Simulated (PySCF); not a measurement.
## Electronic structure of C₅H₉O (SMILES CCC[CH]C=O) (doublet) in real space

```xyz
15

C     2.2706    0.1153    0.0609
C     0.8900   -0.0490    0.6824
C    -0.1972   -0.1392   -0.3939
C    -1.5481   -0.3394    0.1506
C    -2.6825    0.2716   -0.4356
O    -2.6494    1.0406   -1.3921
H     2.5158   -0.7417   -0.5629
H     3.0282    0.2027    0.8362
H     2.3075    1.0105   -0.5554
H     0.6764    0.8042    1.3290
H     0.8689   -0.9500    1.2993
H    -0.2030    0.7491   -1.0320
H     0.0477   -0.9905   -1.0458
H    -1.6790   -0.9818    1.0085
H    -3.6503    0.0056    0.0288
```

Geometry: GFN2-xTB.

These are results of UKS B3LYP, pcH-1 on C H O, non-relativistic, mean-field spin-orbit, GIAO (PySCF), not measurements.

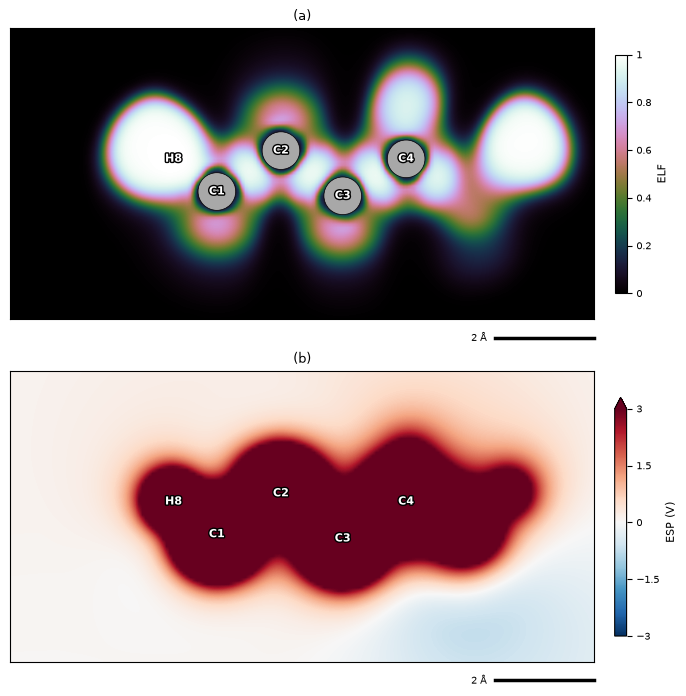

Figure 1. (a) ELF; (b) molecular electrostatic potential on the plane of atoms C1, C2 and C3. Grey discs cover the atomic cores in the ELF map.

Interpret the plot.

- The plane passes through C and H nuclei.
- C–H (1.09 Å): the ELF climbs to about 1 towards the hydrogen, as it does in any bond to H: an ordinary covalent bond to hydrogen.
- C–C (1.47 Å): the ELF peaks at about 0.95 between the atoms, as expected for a covalent bond.
- C–C (1.52 Å): the ELF peaks at about 0.95 between the atoms: a shared electron pair.
- In this plane, outside the dense part of the molecule, the potential is most negative (−0.7 V) near O6, which lies off the plane.

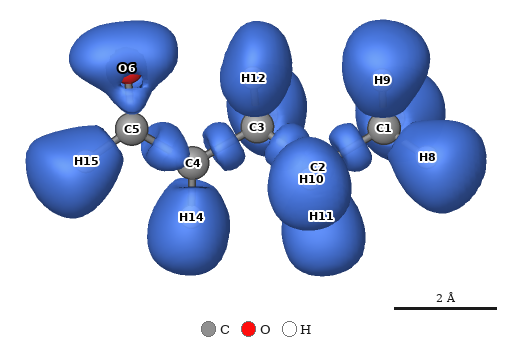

Figure 2. Isosurface of the electron localisation function at 0.75 (blue), seen across its widest extent. Only the valence region is drawn (cores and ρ < 0.01 e/Å³ removed).

Describe the localisation domains.

The ELF exceeds this value in four regions between bonded C–C atoms (shared pairs), nine regions around hydrogen nuclei and one region on O in which the atom's valence shell and bonds are merged.


C–O (1.23 Å): the ELF peaks at about 0.85 between the atoms; a multiple bond. C–C (1.42 Å): the ELF peaks at about 0.95 between the atoms: localised, covalent bonding.

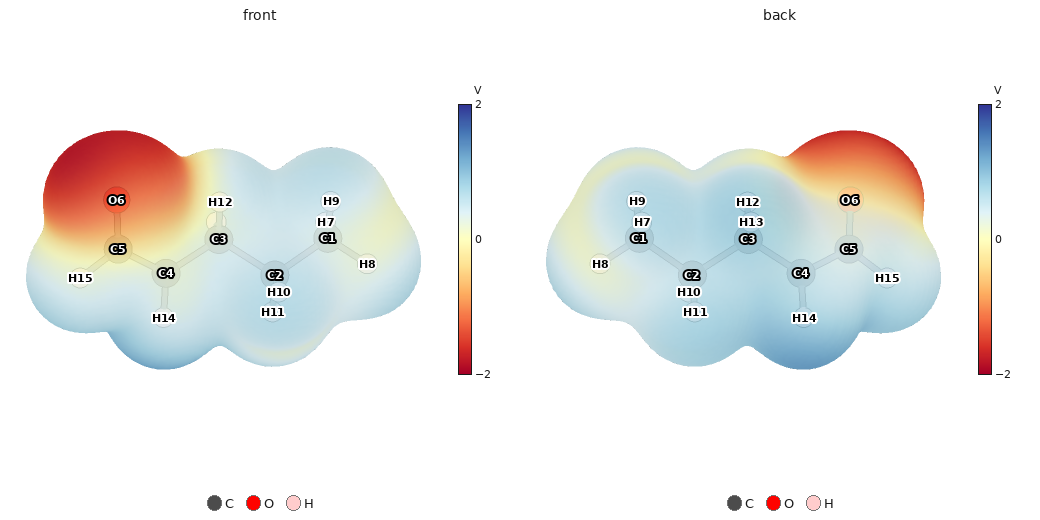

Figure 3. The electrostatic potential painted on the density surface at 0.002 e/bohr³, seen from the front and from behind; the colour scale runs from red (negative) to blue (positive).

Describe the electrostatic potential map.

The most negative region (about −1.8 V, or −42 kcal/mol for a unit charge) lies over O6, the most positive (about +1.2 V, or +28 kcal/mol for a unit charge) over H14. O6 is a likely acceptor of a hydrogen bond.

Time and hardware: the PySCF run behind this (15 atoms in its input) took 69 s (wall time) on one thread of Arm Neoverse N1, with a peak memory of 0.86 GiB. The host was shared, so the time is rough.
